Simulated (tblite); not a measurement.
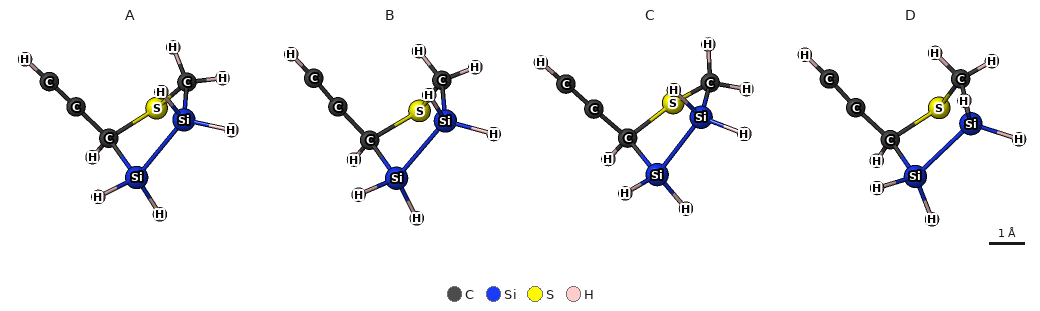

4 geometries from one relaxation of C4H8SSi2, in shuffled order. Style: ball-and-stick. Shown face on.

Method: tblite 0.8.0, GFN2-xTB geometry optimisation, gas phase. 

Order the frames from highest to lowest energy.

Answer. C, A, B, D. They are steps 0, 34, 48, 109, at +0.603 eV, +0.067 eV, +0.021 eV relative to the last. The energy falls by 0.603 eV in 109 geometry steps. The atom that moves furthest after the best rigid fit is an H atom (1.03 Å). By element the largest moves are H 1.03 Å, C 0.37 Å, Si 0.34 Å, S 0.22 Å. Among the contacts that change: Si–Si 2.259 → 2.317 Å, C–S 1.792 → 1.847 Å, C–Si 1.866 → 1.919 Å, C–Si 1.889 → 1.935 Å. Bond angles that change, for instance: S–C–H 116.2° → 104.2°, C–S–C 110.8° → 98.8°, Si–Si–H 109.8° → 118.2°. Groups turn about C–Si by about 45°, C–S by about 40°, Si–Si by about 30°.

Cost: the GFN2-xTB geometry optimisation behind this (15 atoms in its input) took 0.93 s (wall time) on one thread of Arm Neoverse V1, with a peak memory of 0.17 GiB. The host was shared with other jobs, which can slow a run.
